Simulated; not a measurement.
# Metal on semiconductor: Si/CeO2/CoSi2, part 4 of 4

Wanted: barrier heights, local density of states and T(E) for Si/CeO2/CoSi2. The semiconductor is Si diamond(111), undoped, with its far face capped by hydrogen, and the metal is CoSi2 fluorite(111), with CeO2 fluorite(111) between them (whole trilayers). After relaxation the nearest pair at the metal is Si–O at 1.70 Å, along the normal. The common net has a side of 3.868 Å, which strains the semiconductor by +0.0 %, the layer between by +0.2 % and the metal by +2.1 %, against typed lattice constants near PBE's. The first steps treat the bulk crystals alone.

PBE DFT, plane waves, PAW files (the session's first sound run).

So far. Step 4 (Relaxation): The largest force component on a free atom ends at 0.0071 eV/Å. At one or more of this run's solves the program warned of density in the dipole ramp over its bound, where dipole, forces and levels can be off. Step 5 (T(E) from the semiconductor into the metal, atomic …): The semiconductor's channels close between -0.45 and +0.20 eV. In the worse lead the potential repeats within 29 meV, which the program flags as too much for a lead, so the lead is short or a field runs through it.

## (6) T(E) from the semiconductor into the metal, atomic planes in the barrier 12, gap between the electrodes 15.41 Å

Level of this step: PBE DFT, plane waves, PAW files; ballistic transmission by layer matching between semi-infinite leads.

System of this step: Si/CeO2/CoSi2. The cell holds 60 atoms: 38 Si, 8 O, 4 Ce, 9 Co and 1 H. Cell: a = 3.868 Å, b = 3.868 Å, c = 99.824 Å, α = 90.0°, β = 90.0°, γ = 120.0°. Regions: left electrode, 20 atoms (20 Si); barrier, 12 atoms (8 O and 4 Ce); right electrode, 27 atoms (18 Si and 9 Co). Vacuum lies along c.

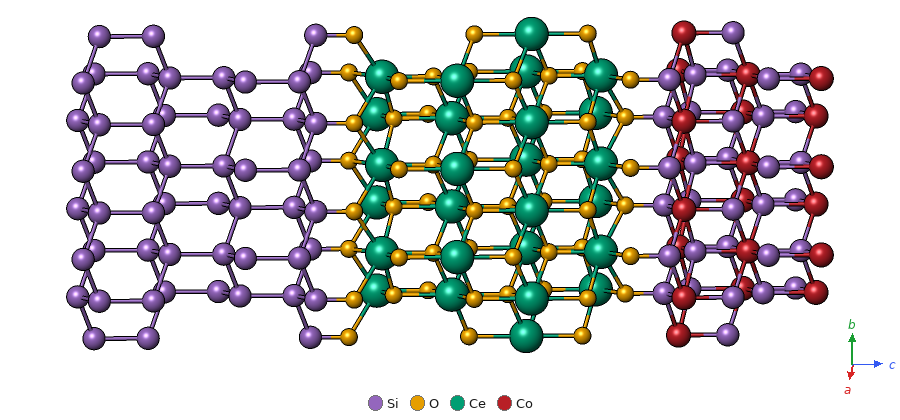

The cell of this step (silicon purple, oxygen orange, cerium teal, cobalt red, hydrogen green). Drawn is a stretch of 32 Å of the 72 Å that the atoms span along c, seen along the normal of the bc plane, with neighbouring cells across it.

A thicker layer between them.

Contents of input.yaml:

```yaml
crystal:
  lattice:
    - [3.868, 0.0, 0.0]
    - [-1.934, 3.3497862618, 0.0]
    - [0.0, 0.0, 99.8236897223]
  atoms:
    - { symbol: Si, position: [0.66666667, 0.33333333, 0.1552737636] }
    - { symbol: Si, position: [0.0, 0.0, 0.1631827931] }
    - { symbol: Si, position: [0.0, 0.0, 0.1869098814] }
    - { symbol: Si, position: [0.33333333, 0.66666667, 0.1948189109] }
    - { symbol: Si, position: [0.33333333, 0.66666667, 0.2185459993] }
    - { symbol: Si, position: [0.66666667, 0.33333333, 0.2264550287] }
    - { symbol: Si, position: [0.66666667, 0.33333333, 0.2501821171] }
    - { symbol: Si, position: [0.0, 0.0, 0.2580911466] }
    - { symbol: Si, position: [0.0, 0.0, 0.2818182349] }
    - { symbol: Si, position: [0.33333333, 0.66666667, 0.2897272644] }
    - { symbol: Si, position: [0.33333333, 0.66666667, 0.3134543528] }
    - { symbol: Si, position: [0.66666667, 0.33333333, 0.3213633822] }
    - { symbol: Si, position: [0.66666667, 0.33333333, 0.3450904706] }
    - { symbol: Si, position: [0.0, 0.0, 0.3529995001] }
    - { symbol: Si, position: [0.0, 0.0, 0.3767265884] }
    - { symbol: Si, position: [0.33333333, 0.66666667, 0.3846356179] }
    - { symbol: Si, position: [0.33333333, 0.66666667, 0.4083627063] }
    - { symbol: Si, position: [0.66666667, 0.33333333, 0.4162717357] }
    - { symbol: Si, position: [0.66666667, 0.33333333, 0.4399696433] }
    - { symbol: Si, position: [0.0, 0.0, 0.4479318381] }
    - { symbol: O, position: [0.0, 0.0, 0.4648177775] }
    - { symbol: Ce, position: [0.33333333, 0.66666667, 0.4778286726] }
    - { symbol: O, position: [0.66666667, 0.33333333, 0.4836666965] }
    - { symbol: O, position: [0.33333333, 0.66666667, 0.5003535764] }
    - { symbol: Ce, position: [0.66666667, 0.33333333, 0.5091823038] }
    - { symbol: O, position: [0.0, 0.0, 0.5175037282] }
    - { symbol: O, position: [0.66666667, 0.33333333, 0.5338089348] }
    - { symbol: Ce, position: [0.0, 0.0, 0.5426376622] }
    - { symbol: O, position: [0.33333333, 0.66666667, 0.5509590867] }
    - { symbol: O, position: [0.0, 0.0, 0.5672642932] }
    - { symbol: Ce, position: [0.33333333, 0.66666667, 0.5738597699] }
    - { symbol: O, position: [0.66666667, 0.33333333, 0.5852548559] }
    - { symbol: Si, position: [0.66666667, 0.33333333, 0.6023301311] }
    - { symbol: Co, position: [0.0, 0.0, 0.6094341389] }
    - { symbol: Si, position: [0.33333333, 0.66666667, 0.6151241702] }
    - { symbol: Si, position: [0.0, 0.0, 0.6310018991] }
    - { symbol: Co, position: [0.33333333, 0.66666667, 0.6383523196] }
    - { symbol: Si, position: [0.66666667, 0.33333333, 0.6457027402] }
    - { symbol: Si, position: [0.33333333, 0.66666667, 0.6615804691] }
    - { symbol: Co, position: [0.66666667, 0.33333333, 0.6689308896] }
    - { symbol: Si, position: [0.0, 0.0, 0.6762813101] }
    - { symbol: Si, position: [0.66666667, 0.33333333, 0.692159039] }
    - { symbol: Co, position: [0.0, 0.0, 0.6995094595] }
    - { symbol: Si, position: [0.33333333, 0.66666667, 0.70685988] }
    - { symbol: Si, position: [0.0, 0.0, 0.7227376089] }
    - { symbol: Co, position: [0.33333333, 0.66666667, 0.7300880294] }
    - { symbol: Si, position: [0.66666667, 0.33333333, 0.7374384499] }
    - { symbol: Si, position: [0.33333333, 0.66666667, 0.7533161788] }
    - { symbol: Co, position: [0.66666667, 0.33333333, 0.7606665994] }
    - { symbol: Si, position: [0.0, 0.0, 0.7680170199] }
    - { symbol: Si, position: [0.66666667, 0.33333333, 0.7838947488] }
    - { symbol: Co, position: [0.0, 0.0, 0.7912451693] }
    - { symbol: Si, position: [0.33333333, 0.66666667, 0.7985955898] }
    - { symbol: Si, position: [0.0, 0.0, 0.8144733187] }
    - { symbol: Co, position: [0.33333333, 0.66666667, 0.8218237392] }
    - { symbol: Si, position: [0.66666667, 0.33333333, 0.8291741597] }
    - { symbol: Si, position: [0.33333333, 0.66666667, 0.8450518886] }
    - { symbol: Co, position: [0.66666667, 0.33333333, 0.8524023091] }
    - { symbol: Si, position: [0.0, 0.0, 0.8597527296] }
    - { symbol: H, position: [0.66666667, 0.33333333, 0.1402472704] }
kpoints:
  mp_grid: { grid: [8, 8, 1] }
scf:
  occupations: { method: fermi_dirac, width: 0.1 }
  max_iter: 150
hamiltonian:
  xc: pbe
efield:
  axis: 3
  dipole_correction: true
output:
  transmission:
    kmesh: [12, 12]
    e_range: [-2.5, 2.5]
    de: 0.05
    leads: [[8, 10], [45, 48]]
  dos: { projected: true, e_range: [-6, 5], de: 0.05 }
  write_potential: true
  write_density: true
  volumetric_format: npy
```

Launch:

```bash
$ dft run input.yaml --threads 8 --pin off --max-ram 24576MiB --backend cpu --events-out ev --progress --plain --runs-dir out
```

Numbers of over 12 decimals in the logs are rounded to 6 here.

The log of the run:

```text
[...]
Crystal: 60 atoms, lattice volume = 1293.413 Å³
Basis set: ecut = 420 eV, 25485 PW (Γ)
Bands: 261, of which v1, the nominal top of the filled ones, is band 201 counted from 1 (200 counted from 0)
Symmetry: 6 space group operations
[...]
k-points: 10 of 64 (time reversal used)
[...]
SCF iter   1: F=—  HF=-101187.170872 eV  |F-HF|=—  |Δ(HF+E_count)|=         —  Δρ=4.20e-2  dr2=5.10e2  ethr=1.77e-3  p=-0.087 e·Å  D=-1.22e-2 V/Å  ΔV_dip=1.22 eV  dr2_dipole=1.52e2  V_vac-E_F(+/−)=4.85/3.63 eV  ⟨swp⟩=9.4  Hψ=14033  notcnv=0  defer=6
[...]
SCF iter  15: F=-101186.606403 eV  HF=-101186.606403 eV  |F-HF|=3.56e-8  |Δ(HF+E_count)|=   2.83e-8  Δρ=9.49e-7  dr2=6.29e-8  ethr=2.49e-11  p=-0.052 e·Å  D=-7.24e-3 V/Å  ΔV_dip=0.72 eV  dr2_dipole=4.15e-9  V_vac-E_F(+/−)=4.96/4.24 eV  ⟨swp⟩=14.4  Hψ=10284  notcnv=0
SCF 1 converged in 15 iterations: F = -101186.606403 eV  dr2 = 6.29e-8
[...]
transmission: 150 of 1463 steps passed
transmission: 304 of 1463 steps passed
[...]
transmission: 1463 of 1463 steps passed
[...]
SCF converged after 15 iterations
Free energy (F): -101186.606403 eV
[...]
Internal energy: -101185.641595 eV  (E = F + TS)
E sigma→0 (E₀):  -101186.123999 eV
Entropy (-TS):   -0.964808 eV (-16.080 meV/atom)
Fermi energy:    5.882509 eV
Dipole field:    D = -0.007271 V/Å  (p = -0.051971 e·Å, saw-weighted, corrected)
Work function:   Φ+ = 4.9629 eV   Φ− = 4.2370 eV
[...]
--- Band table (eV; the first three rows and the last of 10) ---
  k-point 0: bands = [... 197 lower, 6.2879, 6.3165, 6.3323, 6.3323, 6.3384, 6.3467, 6.3834, 6.3887, ... 56 higher]
  k-point 1: bands = [... 197 lower, 6.2193, 6.2401, 6.2632, 6.2693, 6.2946, 6.3012, 6.3262, 6.3271, ... 56 higher]
  k-point 2: bands = [... 197 lower, 5.7878, 6.0369, 6.0838, 6.0921, 6.1397, 6.1682, 6.1742, 6.1965, ... 56 higher]
  k-point 9: bands = [... 197 lower, 5.1916, 5.3238, 5.4168, 5.4286, 5.4617, 5.4742, 5.9553, 6.0251, ... 56 higher]
--- Transmission ---
  basis      : 121 plane waves across, 77 finite elements along
  points     : 19, standing for a mesh of 12 x 12
[...]
channels       : 0.000000e0 a spin
[...]
slowest decay  : 0.0962 /Å at (0.0000, 0.0000)
[...]
channels       : 1.270833e0 a spin
[...]
slowest decay  : 0.0690 /Å at (0.4167, 0.0833)
  junction   : crystal 0 to crystal 1, 30.50 to 71.35 Å
    transmission   : 0.000000e0 a spin
[...]
```

The job ended after 5.1 min (8 threads of Arm Neoverse V2, shared host; peak memory 12 GiB).

Numbers from this step:

```yaml
free_energy: -101186.6064 eV
fermi_energy: 5.883 eV
potential_step_in_the_lower_lead: 29.1 meV
work_function_upper_face: 4.963 eV
work_function_lower_face: 4.237 eV
dipole_moment: -0.05197 e·Å
dipole_field: -0.007271 V/Å
```

One spin. The transmission, zone mean by energy, zero at the Fermi level:

| energy (eV) | transmission, zone mean |
| --- | --- |
| -2.5000 | 0.0341 |
| -2.4500 | 0.0379 |
| -2.3000 | 0.00658 |
| -2.2500 | 0.00275 |
| -2.0000 | 3.5e-5 |
| -1.7500 | 2.9e-6 |
| -1.5000 | 5.9e-7 |
| -1.2500 | 1.4e-7 |
| -1.0000 | 4.1e-8 |
| -0.7500 | 1.7e-8 |
| -0.5000 | 1.9e-9 |
| -0.2500 | 0 |
| 0.0000 | 0 |
| 0.2500 | 0 |
| 0.4500 | 0.0414 |
| 0.5000 | 0.00477 |
| 0.5500 | 0.0260 |
| 0.7000 | 0.0211 |
| 0.7500 | 5.7e-4 |
| 1.0000 | 0.00168 |
| 1.2500 | 9.8e-6 |
| 1.5000 | 6.0e-6 |
| 1.7500 | 7.3e-6 |
| 2.0000 | 7.4e-6 |
| 2.2500 | 9.3e-6 |
| 2.5000 | 9.9e-5 |

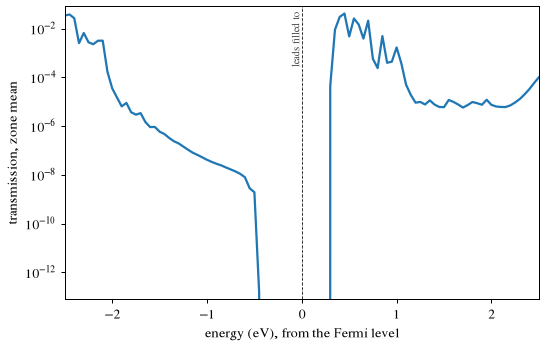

Transmission, zone mean, plotted against energy.

One spin. The open channels, zone mean by energy, zero at the Fermi level:

| energy (eV) | lower lead | upper lead |
| --- | --- | --- |
| -2.5000 | 1.72 | 1.40 |
| -2.2500 | 1.55 | 1.23 |
| -2.0000 | 1.47 | 1.55 |
| -1.7500 | 1.30 | 1.92 |
| -1.5000 | 0.854 | 1.90 |
| -1.2500 | 0.646 | 1.42 |
| -1.0000 | 0.312 | 1.63 |
| -0.7500 | 0.146 | 1.88 |
| -0.5000 | 0.0208 | 1.79 |
| -0.2500 | 0 | 1.62 |
| 0.0000 | 0 | 1.27 |
| 0.2500 | 0.0417 | 1.15 |
| 0.5000 | 0.292 | 0.986 |
| 0.7500 | 0.5 | 0.736 |
| 1.0000 | 0.833 | 0.597 |
| 1.2500 | 1.19 | 0.514 |
| 1.5000 | 1.57 | 0.715 |
| 1.7500 | 1.99 | 0.924 |
| 2.0000 | 2.28 | 1.22 |
| 2.2500 | 1.95 | 1.62 |
| 2.5000 | 1.87 | 1.83 |

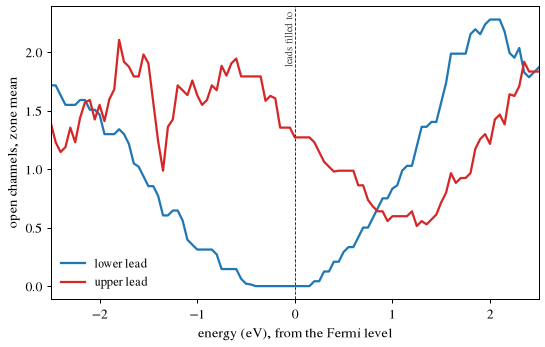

Open channels, zone mean against energy.

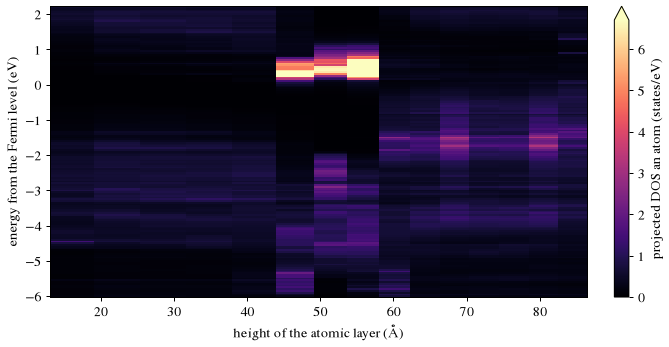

Projected DOS an atom over height of the atomic layer and energy from the Fermi level. Layers: H Si Si Si Si Si Si Si Si Si Si Si Si Si Si Si Si Si Si Si Si O Ce O O Ce O O Ce O O Ce O Si Co Si Si Co Si Si Co Si Si Co Si Si Co Si Si Co Si Si Co Si Si Co Si Si Co Si; projections on atoms miss part of the total, and the computed bands can run out at the top of the range; a column is the mean of 4 neighbouring layers, the last of those left over.

The semiconductor's channels close between -0.45 and +0.20 eV. In the worse lead the potential repeats within 29 meV, which the program flags as too much for a lead, so the lead is short or a field runs through it.

## (7) Outcome

```json
{
 "valence edge of the semiconductor lead against the Fermi level, 9 planes": "-0.45 eV",
 "conduction edge of the semiconductor lead against the Fermi level, 9 planes": "+0.20 eV",
 "valence edge of the semiconductor lead against the Fermi level, 12 planes": "-0.45 eV",
 "conduction edge of the semiconductor lead against the Fermi level, 12 planes": "+0.20 eV"
}
```

What this shows: The metal's Fermi level lies in the gap of the semiconductor, 0.20 eV under the first conduction channel and 0.45 eV over the last valence one, as read in the lead, away from the contact; bands can bend on the way there. The edges are read from the typed mesh and energy grid, to 0.05 eV at best; the semiconductor's potential still steps by 29 meV a period, so they depend on where the lead is cut. Adding 3 atomic planes to the layer under the metal moves the conduction edge by +0.00 eV, about one grid step or less. The semiconductor is undoped and only a few nanometres thick, with its far face capped by hydrogen. A semilocal functional narrows gaps, and the two barriers add up to the gap, so their sum is too small. No spin-orbit coupling, phonons, disorder or image charges enter; the interfaces are ordered, one cell wide and lattice-matched by strain. Semilocal gaps are too small, which can bring a band edge of the barrier nearer to the Fermi level than it is.

[Logs are printed without paths, hosts, clocks, repeated set-up lines and the standing remarks that a program may print on its own settings, such as how far it seeks lower states.]

[Hosts, paths, dates, database ids (printed as entryN), source tags and the programs' standing remarks are cut or masked in the printed files.]
